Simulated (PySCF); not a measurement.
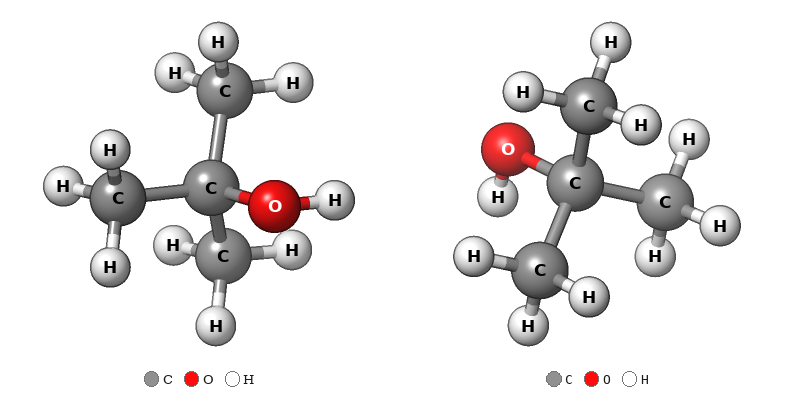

Two views of one molecule.

What does the picture show?

The molecule is C₄H₁₀O. As SMILES it reads `CC(C)(C)O`. It has no ring. Among its groups: alcohol. Coordination: 4 C tetrahedral; 1 O bent.

More results for the same structure follow; atom numbers are the same in all pictures, views and colours differ. Computed geometry: PBE0-D3(BJ)/def2-SVP optimisation. No frequency run is at hand to confirm it as a minimum.

### Geometry

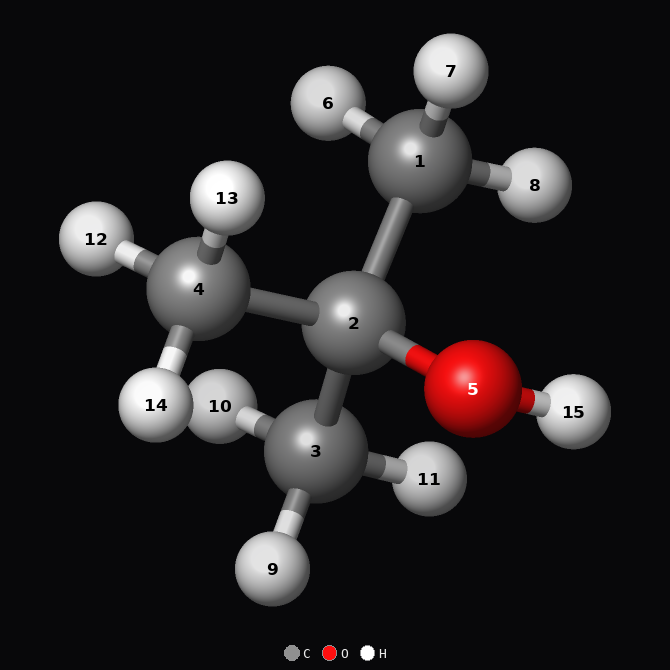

The atoms are numbered. No frequency run is at hand to confirm it as a minimum.

Give the bond lengths.

```csv
bond,length (Å),order
C1–C2,1.528,single
C1–H6,1.101,single
C1–H7,1.100,single
C1–H8,1.103,single
C2–C3,1.528,single
C2–C4,1.522,single
C2–O5,1.419,single
C3–H9,1.100,single
C3–H10,1.101,single
C3–H11,1.103,single
C4–H12,1.100,single
C4–H13,1.100,single
C4–H14,1.100,single
O5–H15,0.963,single
```

### Electronic properties

No frequency run is at hand to confirm it as a minimum. Level of theory: PBE0/pcSseg-1, gas phase (PySCF 2.14.0).

Computed properties:

- dipole moment: 1.57 D
- HOMO energy (Kohn–Sham orbital): −7.70 eV
- LUMO energy (Kohn–Sham orbital): 1.11 eV
- HOMO–LUMO gap: 8.80 eV

### NMR shielding

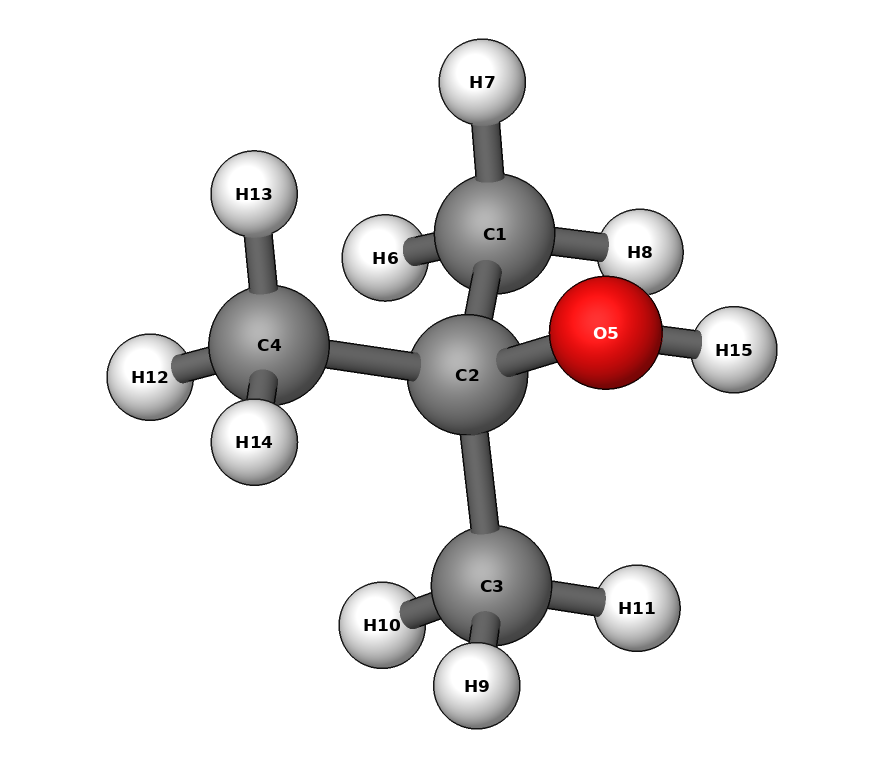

No frequency run is at hand to confirm it as a minimum. Method: GIAO PBE0/pcSseg-1 NMR shielding, non-relativistic, gas phase (PySCF 2.14.0). Principal shieldings σ11 ≤ σ22 ≤ σ33, span Ω = σ33 − σ11, skew κ = 3(σiso − σ22)/Ω.

Give the shielding tensors of the O atoms.

| atom | σ11 | σ22 | σ33 | σiso | Ω | κ |
| --- | --- | --- | --- | --- | --- | --- |
| O5 | 202.4 | 229.7 | 278.2 | 236.8 | 75.8 | 0.28 |

Shieldings and span in ppm.

### Quadrupole coupling

No frequency run is at hand to confirm it as a minimum. Electric field gradients from the ground-state density, B3LYP/pcJ-1 (PySCF 2.14.0), non-relativistic apart from any core potentials.

Give the largest field-gradient component, the quadrupole coupling constant and the asymmetry for 17O at O5 (Q = −25.6 mb), 2H at H6 (Q = 2.86 mb), 2H at H7 (Q = 2.86 mb).

| atom | V_zz (a.u.) | e²qQ/h (MHz) | η |
| --- | --- | --- | --- |
| O5 | −1.946 | 11.70 | 0.89 |
| H6 | 0.281 | 0.189 | 0.03 |
| H7 | 0.281 | 0.189 | 0.03 |

Wall-clock times with 15 atoms in the input: PBE0/pcSseg-1 NMR shielding, 10 s; B3LYP/pcJ-1 indirect spin-spin coupling, 21 s; PBE0-D3(BJ)/def2-SVP geometry optimisation, 34 s. They ran on one thread (processor not recorded). This isn't a like-for-like benchmark.
